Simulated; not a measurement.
# GeH₄SeS₂: geometry optimisation

The task: find the minimum of GeH₄SeS₂ nearest to the start.

Method: RKS B3LYP-D4/def2-SVP; program: unnamed code.

## Step 1: Starting geometry

SMILES `[SH][GeH]([SH])[SeH]`, 8 atoms, charge 0, spin multiplicity 1.

Atoms are counted from 1 here; the program's logs count them from 0.

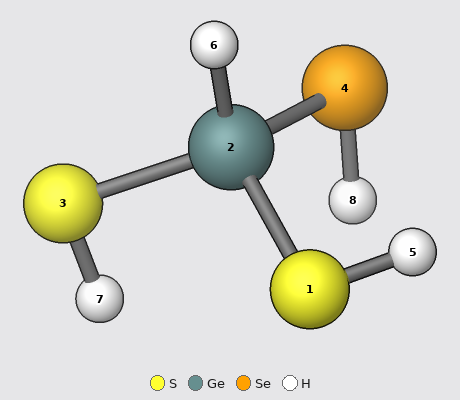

Start geometry, drawn with sulfur yellow, germanium teal, selenium orange, hydrogen white; atoms are numbered from 1 in the order of the file.

Coordinates:

```mol
GeH4S2Se
  3D, bonds by distance, orders not assigned

  8  7  0  0  0  0  0  0  0  0999 V2000
   -0.6720    1.2774   -1.3614 S   0  0
    0.2747    0.4219    0.4897 Ge  0  0
    2.3524   -0.1635   -0.1138 S   0  0
   -1.1176   -1.2993    1.3659 Se  0  0
   -1.9377    1.0644   -0.9015 H   0  0
    0.4551    1.4296    1.6553 H   0  0
    1.9265   -0.8132   -1.2340 H   0  0
   -1.1893   -1.9745    0.0441 H   0  0
  1  2  8  0
  1  5  8  0
  2  3  8  0
  2  4  8  0
  2  6  8  0
  3  7  8  0
  4  8  8  0
M  END
```

## Step 2: Relaxation

Input file input.yaml:

```yaml
crystal:
  periodic: [false, false, false]
  atoms:
    - { symbol: S, position_ang: [-0.671976, 1.277389, -1.361401] }
    - { symbol: Ge, position_ang: [0.274743, 0.421867, 0.48971] }
    - { symbol: S, position_ang: [2.352355, -0.163497, -0.113815] }
    - { symbol: Se, position_ang: [-1.117579, -1.299318, 1.365876] }
    - { symbol: H, position_ang: [-1.937734, 1.064414, -0.901509] }
    - { symbol: H, position_ang: [0.455089, 1.429648, 1.655284] }
    - { symbol: H, position_ang: [1.926481, -0.813182, -1.234046] }
    - { symbol: H, position_ang: [-1.189279, -1.974521, 0.044101] }
basis:
  gaussian: { orbitals: def2-SVP }
hamiltonian:
  xc: { name: B3LYP }
  dispersion: d4
output:
  forces: true
relax:
  f_tol: 0.003
  max_steps: 120
```

Started as:

```sh
> dft run input.yaml --threads 1 --pin off --max-ram 2560MiB --backend cpu --events-out ev --progress --plain --runs-dir out
```

The program printed, shortened:

```text
Warning: RAYON_NUM_THREADS=1 ignored (pool sized by the plan → 1); use --threads N
[...]
Functional definition: B3LYP
[...]
1229 factors; integrals over basis functions are off by at most 2.8e-4 eV
[...]
mean field -143587.16613425 eV, -5276.7310285569 hartree, gradient 1.4e-5 eV, S^2 0.000000; 0 other end points of the search recorded, 0 dependent functions left out
[...]
reference -143587.16637412 eV, -5276.7310373719 hartree; 51, 51 occupied and 69, 69 virtual orbitals, 1229 factors
relax step   1: F+E_penalty+E_count = -143587.61620689 eV  Δ(F+E_penalty+E_count) = +0.000e0 eV  max|allowed force component| = 2.213e-1 eV/Å  Δτ_max = 0.0000 Å  (25 SCF iters, accepted)
[...]
relax step   4: F+E_penalty+E_count = -143587.62184578 eV  Δ(F+E_penalty+E_count) = -2.014e-4 eV  max|allowed force component| = 3.835e-2 eV/Å  Δτ_max = 0.0138 Å  (24 SCF iters, accepted)
[...]
relax step   7: F+E_penalty+E_count = -143587.62211033 eV  Δ(F+E_penalty+E_count) = -3.546e-5 eV  max|allowed force component| = 7.724e-3 eV/Å  Δτ_max = 0.0097 Å  (23 SCF iters, accepted)
[...]
relax step  10: F+E_penalty+E_count = -143587.62215741 eV  Δ(F+E_penalty+E_count) = -3.161e-5 eV  max|allowed force component| = 2.755e-3 eV/Å  Δτ_max = 0.0131 Å  (26 SCF iters, accepted)
[...]
relax step  12: F+E_penalty+E_count = -143587.62216694 eV  Δ(F+E_penalty+E_count) = -7.606e-6 eV  max|allowed force component| = 3.481e-3 eV/Å  Δτ_max = 0.0021 Å  (19 SCF iters, accepted)
[...]
relax step  13: F+E_penalty+E_count = -143587.62216699 eV  Δ(F+E_penalty+E_count) = -5.294e-8 eV  max|allowed force component| = 2.508e-3 eV/Å  Δτ_max = 0.0019 Å  (19 SCF iters, accepted)
1229 factors; integrals over basis functions are off by at most 2.7e-4 eV
mean field -143587.17224105 eV, -5276.7312529775 hartree, gradient 5.5e-5 eV, S^2 0.000000; 1 other end points of the search recorded, 0 dependent functions left out
[...]
reference -143587.17248169 eV, -5276.7312618210 hartree; 51, 51 occupied and 69, 69 virtual orbitals, 1229 factors
Total energy: -143587.62240764 eV, -5276.7477962945 hartree
Atom 0 at    -0.689597     1.280268    -1.360257 Å, force    -0.000696     0.000801     0.000078 eV/Å
Atom 1 at     0.271177     0.426282     0.481975 Å, force     0.002508    -0.001368     0.000962 eV/Å
Atom 2 at     2.349383    -0.146188    -0.122580 Å, force    -0.001763    -0.000274    -0.000889 eV/Å
Atom 3 at    -1.082085    -1.323744     1.356510 Å, force     0.000179     0.000548    -0.000410 eV/Å
Atom 4 at    -1.950358     1.120357    -0.892422 Å, force     0.000720    -0.000308    -0.000056 eV/Å
Atom 5 at     0.439393     1.431412     1.637662 Å, force    -0.001275     0.000649    -0.000215 eV/Å
Atom 6 at     1.942243    -0.861812    -1.197051 Å, force     0.000316     0.000035     0.000499 eV/Å
Atom 7 at    -1.188058    -1.983774     0.040363 Å, force     0.000011    -0.000083     0.000031 eV/Å
Dipole moment:    -0.214698    -0.089297    -0.062328 e Å
```

Wall time 95 s (1 thread of Arm Neoverse V2, shared host); peak memory 0.34 GiB.

Energy and force along the way:

```
step  energy from step 1 (eV)  largest force component (eV/Å)
   1                   0.0000                          0.2213
   2                  -0.0018                          0.1265
   3                  -0.0054                          0.0653
   4                  -0.0056                          0.0384
   5                  -0.0058                          0.0054
   6                  -0.0059                          0.0066
   7                  -0.0059                          0.0077
   8                  -0.0059                          0.0024
   9                  -0.0059                          0.0032
  10                  -0.0059                          0.0028
  11                  -0.0060                          0.0091
  12                  -0.0060                          0.0035
  13                  -0.0060                          0.0025
```

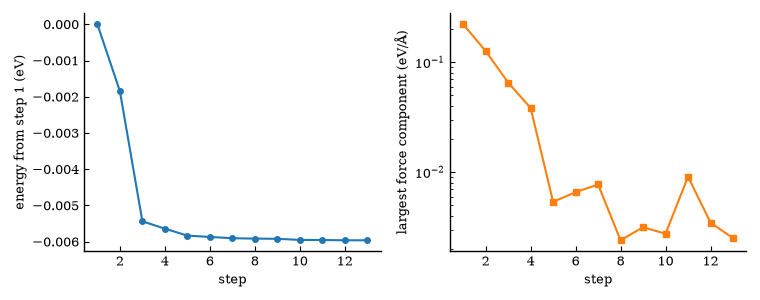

Energy and largest force along the relaxation.

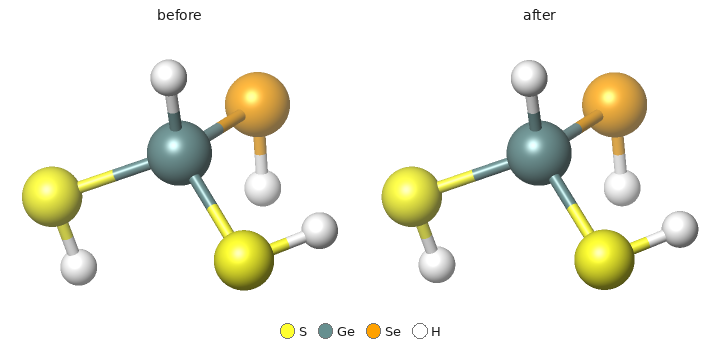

The geometry before (left) and after (right).

Bonds that changed most:

```
   bond  before (Å)  after (Å)  change (Å)
 Ge2–H6       1.551      1.541      -0.011
 Se4–H8       1.486      1.476      -0.010
  S3–H7       1.363      1.354      -0.010
  S1–H5       1.363      1.354      -0.009
 Ge2–S3       2.241      2.239      -0.003
Ge2–Se4       2.381      2.379      -0.002
 S1–Ge2       2.248      2.246      -0.002
```

## Step 3: What came out

```
             quantity      value
        energy gained  0.0060 eV
root mean square move    0.037 Å
        dipole moment     1.16 D
```

What this shows: Bond lengths: S1–Ge2 2.246 Å, S1–H5 1.354 Å, Ge2–S3 2.239 Å, Ge2–Se4 2.379 Å, Ge2–H6 1.541 Å, S3–H7 1.354 Å, Se4–H8 1.476 Å. Angles: Ge2–S1–H5 94.0°, S1–Ge2–S3 105.8°, S1–Ge2–Se4 109.7°, S1–Ge2–H6 114.4°, S3–Ge2–Se4 116.1°, S3–Ge2–H6 105.5°, Se4–Ge2–H6 105.4°, Ge2–S3–H7 94.0°, Ge2–Se4–H8 92.4°. No frequencies were computed here.
